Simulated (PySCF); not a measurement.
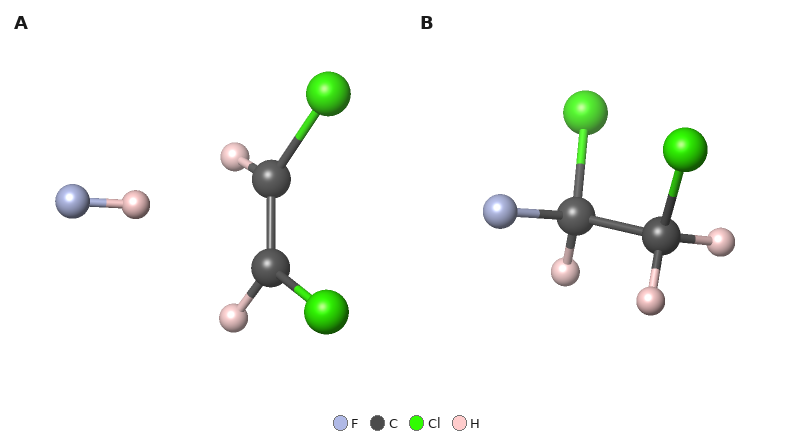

2 stationary structures of one formula. Geometries: PBE0-D4/def2-TZVP. Electronic energies: CCSD(T)/CBS (MP2 limit from def2-TZVPP and def2-QZVPP plus CCSD(T) − MP2) (PySCF 2.14.0), without zero-point energy. No frequency run is at hand to confirm each as a minimum. Each is one conformer, not always the lowest.

Rank them by energy, lowest first.

B is lowest (C1); A lies 0.483 eV above it (Cs).

Give E(B) − E(A) in eV at these levels too: ωB97M-V/def2-TZVPP; PBE-D4/def2-SVP; BHLYP-D4/def2-TZVPP; B3LYP-D4/def2-TZVPP; PBE0-D4/def2-SVP; RHF-CCSD(T) (frozen core)/def2-TZVPP; r2SCAN-D4/def2-TZVPP; CCSD(T)/CBS (MP2 limit from def2-TZVPP and def2-QZVPP plus CCSD(T) − MP2).

| level | E(B) − E(A) (eV) |
| --- | --- |
| ωB97M-V/def2-TZVPP | −0.622 |
| PBE-D4/def2-SVP | −0.835 |
| BHLYP-D4/def2-TZVPP | −0.641 |
| B3LYP-D4/def2-TZVPP | −0.479 |
| PBE0-D4/def2-SVP | −0.904 |
| RHF-CCSD(T) (frozen core)/def2-TZVPP | −0.503 |
| r2SCAN-D4/def2-TZVPP | −0.587 |
| CCSD(T)/CBS (MP2 limit from def2-TZVPP and def2-QZVPP plus CCSD(T) − MP2) | −0.483 |

Time and hardware: 14 of the runs behind this (PySCF; inputs of 8 atoms) took 4.1 s to 13 min of wall time each (median 14 s), on 4 threads of Arm Neoverse V2. The hosts were shared, so the times are rough.
